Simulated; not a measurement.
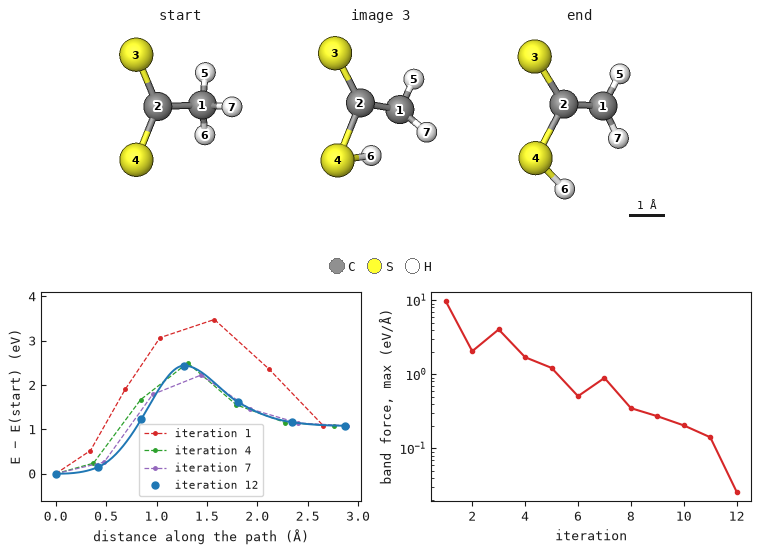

A nudged-elastic-band calculation for C$_{2}$H$_{3}$S$_{2}$ (charge −1). Images are numbered from 0 (start) to 6 (end). The plot follows the band through its iterations. The picture is a ball-and-stick view, seen at a tilt.

Level of theory: RKS PBE0-D4/6-31G*.

Input file:
```yaml
crystal:
  periodic: [false, false, false]
  atoms:
    - { symbol: C, position_ang: [0.0303, 0.692782, 0.112715] }
    - { symbol: C, position_ang: [-0.059818, -0.810676, -0.098576] }
    - { symbol: S, position_ang: [1.097723, -1.750767, 0.701691] }
    - { symbol: S, position_ang: [-1.272324, -1.346706, -1.150738] }
    - { symbol: H, position_ang: [0.470926, 0.930976, 1.086036] }
    - { symbol: H, position_ang: [-0.951371, 1.166249, 0.009776] }
    - { symbol: H, position_ang: [0.684553, 1.118143, -0.660905] }
total_charge: -1
basis:
  gaussian: { orbitals: "6-31G*" }
hamiltonian:
  xc: pbe0
  dispersion: d4
neb:
  order_check: false
  images: 5
  f_tol: 0.05
  max_iterations: 60
  final_atoms:
    - { symbol: C, position_ang: [0.53252031, 0.6885613, 0.37146644] }
    - { symbol: C, position_ang: [0.14436126, -0.58477856, 0.13382334] }
    - { symbol: S, position_ang: [0.82434883, -2.06186803, 0.70904694] }
    - { symbol: S, position_ang: [-1.29421277, -0.87145418, -0.93648567] }
    - { symbol: H, position_ang: [1.39232376, 0.86580746, 1.01079433] }
    - { symbol: H, position_ang: [-1.62227404, 0.41066731, -1.23946618] }
    - { symbol: H, position_ang: [0.02292164, 1.5530657, -0.04918018] }
  initial_path:
    images:
      - { positions_ang: [[0.0303, 0.692782, 0.112715], [-0.059818, -0.810676, -0.098576], [1.097723, -1.750767, 0.701691], [-1.272324, -1.346706, -1.150738], [0.470926, 0.930976, 1.086036], [-0.951371, 1.166249, 0.009776], [0.684553, 1.118143, -0.660905]] }
      - { positions_ang: [[0.08123695, 0.72851456, 0.15376778], [-0.05936574, -0.76166686, -0.07649313], [1.07583988, -1.74931376, 0.67396327], [-1.30602938, -1.2495468, -1.09460606], [0.54904981, 0.93246115, 1.11837677], [-1.06650945, 0.95055197, -0.14739146], [0.72576693, 1.14900075, -0.62761818]] }
      - { positions_ang: [[0.1321739, 0.76424711, 0.19482057], [-0.05891348, -0.71265772, -0.05441026], [1.05395675, -1.74786052, 0.64623555], [-1.33973475, -1.15238761, -1.03847411], [0.62717362, 0.93394631, 1.15071754], [-1.18164791, 0.73485494, -0.30455891], [0.76698087, 1.1798585, -0.59433137]] }
      - { positions_ang: [[0.18311085, 0.79997967, 0.23587335], [-0.05846121, -0.66364859, -0.03232739], [1.03207363, -1.74640729, 0.61850782], [-1.37344013, -1.05522841, -0.98234217], [0.70529743, 0.93543146, 1.18305831], [-1.29678636, 0.51915791, -0.46172637], [0.8081948, 1.21071624, -0.56104455]] }
      - { positions_ang: [[0.29958067, 0.76284021, 0.28107104], [0.00914628, -0.63735858, 0.02305619], [0.96283203, -1.85156087, 0.64868753], [-1.34703101, -0.99397033, -0.96705667], [0.93430621, 0.91222346, 1.12563698], [-1.40528226, 0.48299438, -0.72097297], [0.54643708, 1.32483273, -0.39042309]] }
      - { positions_ang: [[0.41605049, 0.72570076, 0.32626874], [0.07675377, -0.61106857, 0.07843976], [0.89359043, -1.95671445, 0.67886723], [-1.32062189, -0.93271225, -0.95177117], [1.16331499, 0.88901546, 1.06821565], [-1.51377815, 0.44683084, -0.98021958], [0.28467936, 1.43894922, -0.21980164]] }
      - { positions_ang: [[0.53252031, 0.6885613, 0.37146644], [0.14436126, -0.58477856, 0.13382334], [0.82434883, -2.06186803, 0.70904694], [-1.29421277, -0.87145418, -0.93648567], [1.39232376, 0.86580746, 1.01079433], [-1.62227404, 0.41066731, -1.23946618], [0.02292164, 1.5530657, -0.04918018]] }
```

Launched with:
```bash
dft run input.yaml --threads 1 --pin off --max-ram 2048MiB --backend cpu --events-out ev --progress --plain --runs-dir out
```

Did the band converge, and can the barrier be trusted?

Answer. The result is final at these settings. The band converged in 12 iterations. The largest component of the band force went from 9.7 to 0.026 eV/Å. The climbing image converged on the top of the path. Its vibrational analysis gives one imaginary mode (1621i cm⁻¹), as a transition state must have. The first iteration put the highest image at 3.48 eV. The highest point, image 3, lies 2.44 eV above the start and 1.36 eV above the end; the end is at +1.08 eV relative to the start.

Limits of the set-up: the basis has no diffuse functions, which an anion needs.

The run took 3.2 min on 1 thread of Arm Neoverse V1, with other jobs on the host, peak memory 0.14 GiB.
